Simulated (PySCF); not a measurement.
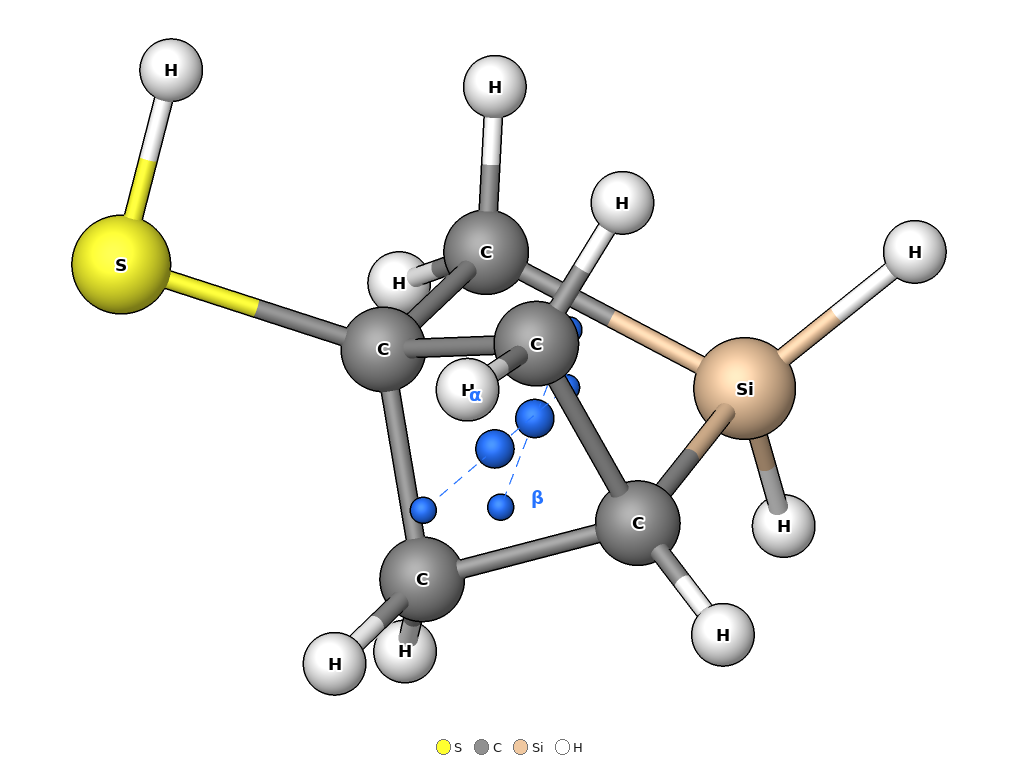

The small points mark where nucleus-independent chemical shifts (NICS) were computed: at the centre of each lettered ring and 1 Å above and below it. The computed structure is the end point of a GFN2-xTB optimisation. No frequency run is at hand to confirm it as a minimum. Level of theory: GIAO PBE0/pcSseg-1 NMR shielding, non-relativistic, gas phase (PySCF 2.14.0).

Give NICS(0), NICS(1) and the out-of-plane component NICS(1)zz for each ring (means of the two sides).

```
ring  members  NICS(0)  NICS(1)  NICS(1)zz
   α     C4Si     −6.6     −9.8       −9.1
   β       C4     −9.2     −5.1       −5.0
```

Values in ppm.

The geometry is semi-empirical. Around Si such bond lengths and angles can be off by a tenth of an ångström or more and by several degrees, and values that hang on the shape move with them.

The PBE0/pcSseg-1 NMR shielding run behind this (17 atoms in its input) took 66 s of wall time on one thread of Arm Neoverse N1, with a peak memory of 0.84 GiB. The host was shared with other jobs, which can slow a run.
